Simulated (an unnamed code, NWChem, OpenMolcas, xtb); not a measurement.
**Loss of H2: C4H6 → C4H4 + H2**

Species: C4H6 `C1=CCC1`, singlet; C4H4 `C#CC=C`, singlet; H2 (hydrogen), singlet. 

Shapes, held fixed at every level: PBE0-D4/def2-TZVP. Programs: unnamed code, NWChem 7.3.0, OpenMolcas 26.06, xtb 6.7.1. A level may come from different programs for different species; with the same settings they agree closely. The zero-point and thermal change to 298 K, harmonic and unscaled (PBE0-D4/def2-TZVP), is -30.0 kJ/mol.

```csv
level,kind,ΔH(298 K) (kJ/mol)
GFN0-xTB,semi-empirical,-94.5
HF/STO-3G,Hartree–Fock,+286.7
HF/3-21G,Hartree–Fock,+102.3
HF/def2-SVP,Hartree–Fock,+134.9
B3LYP/6-31G* (Cartesian functions),global hybrid,+137.9
PBE0/def2-SVP,global hybrid,+185.1
```

PBE0/def2-SVP gives ΔH(298 K) = +185.1 kJ/mol; the levels span -94.5 to +286.7. They disagree on the sign: 5 of 6 are positive. GFN0-xTB strays far from the other rows. The median of the levels is +136.4. No measured value is set beside it here. Rows in sets without polarisation functions are far from converged.

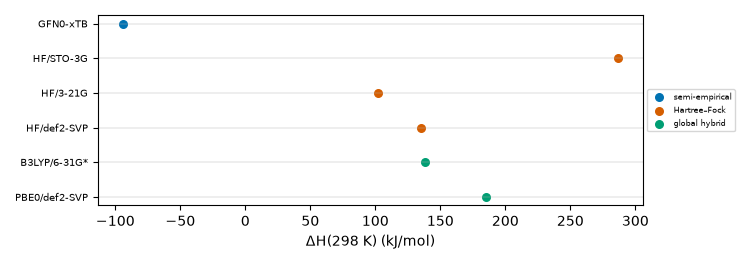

The values of the table, level by level.

The unnamed code was a development build.
